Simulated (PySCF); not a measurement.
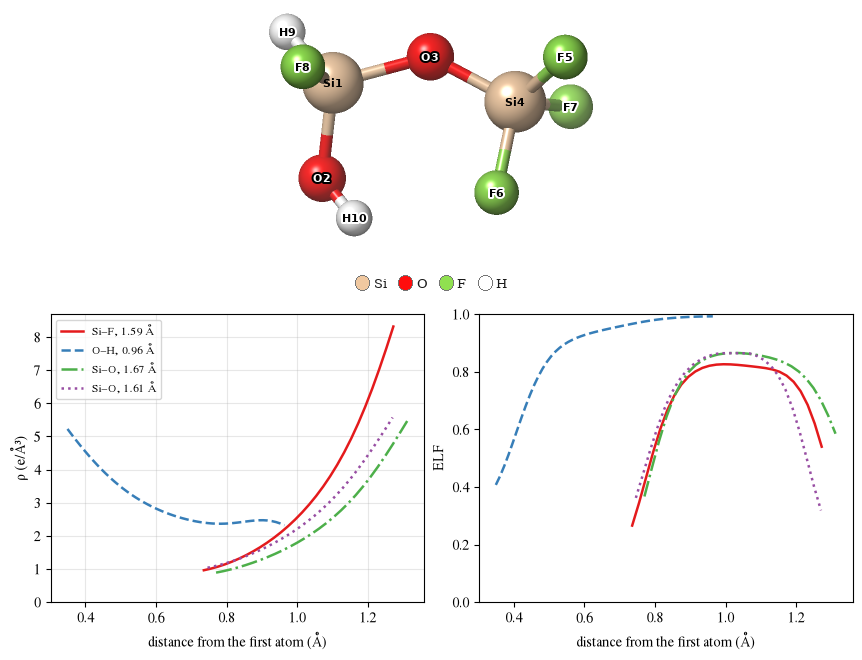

The picture shows: F4H2O2Si2 (SMILES O[SiH](F)O[Si](F)(F)F). Electron density and ELF along straight lines between neighbouring atoms. The curves leave out the atomic cores. The structure is drawn too.

Geometry: PBE0-D3(BJ)/def2-SVP.

All numbers below come from PySCF 2.14.0, PBE0/pcSseg-1, SCF density, gas phase, non-relativistic.

Input

```
{"job": {"kind": "nmr", "xc": "PBE0", "basis": "pcSseg-1"}, "charge": 0, "multiplicity": 1}
Si    -1.173241    -0.739438     0.240897
O     -0.171578    -1.971535    -0.143363
O     -0.510340     0.716502    -0.221039
Si     0.979307     1.320622    -0.350645
F      1.169350     2.630124     0.531175
F      2.027665     0.214067     0.150571
F      1.333746     1.683898    -1.858142
F     -1.362574    -0.634334     1.838339
H     -2.470862    -0.929155    -0.412744
H      0.750646    -1.921698     0.132398
```

Run with:

```sh
OMP_NUM_THREADS=1 python cluster_run.py task.json out
```

Compare the contacts.

Si–F (1.59 Å): ρ at the midpoint is about 1.1 e/Å³; the ELF peaks at about 0.85 in the valence shell of F, 0.6 Å from its nucleus, and is about 0.50 at the midpoint.
O–H (0.96 Å): ρ is about 3.6 e/Å³ halfway; the ELF climbs to about 1 towards the hydrogen, as it does in any bond to H: an ordinary covalent bond to hydrogen.
Si–O (1.67 Å): ρ is about 1 e/Å³ halfway; the ELF peaks at about 0.85 between the atoms; a polar covalent bond.
Si–O (1.61 Å): the density is about 1.2 e/Å³ at the midpoint; the ELF peaks at about 0.85 between the atoms; a short, strongly polar bond.

Time and hardware: the PBE0/pcSseg-1 NMR shielding run behind this (10 atoms in its input) took 25 s of wall time on one thread of Arm Neoverse V1, with a peak memory of 0.87 GiB. The host was shared with other jobs, which can slow a run.
